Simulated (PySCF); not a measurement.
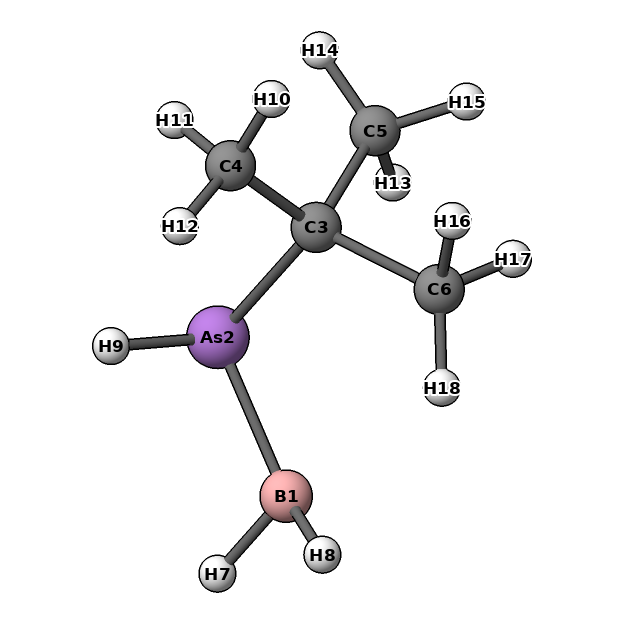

The questions are on isotropic NMR shieldings of the C atoms. Geometry: a frame of a GFN2-xTB molecular-dynamics simulation, not a minimum. Level of theory: GIAO PBE0/pcSseg-1 NMR shielding, non-relativistic, gas phase (PySCF 2.14.0).

Q: Which C atom is the most shielded (lowest chemical shift)?

A: C4 (153.6 ppm).

Q: Which C atom is the least shielded (highest chemical shift)?

A: C5 (136.5 ppm).

Q: How wide is the range of C shifts?

A: 17.1 ppm.

Give the isotropic NMR shieldings of the C atoms atom by atom.

```tsv
atom	σ (ppm)
C3	139.9
C4	153.6
C5	136.5
C6	139.3
```

Cost: the PBE0/pcSseg-1 NMR shielding run behind this (18 atoms in its input) took 77 s (wall time) on one thread (processor not recorded).
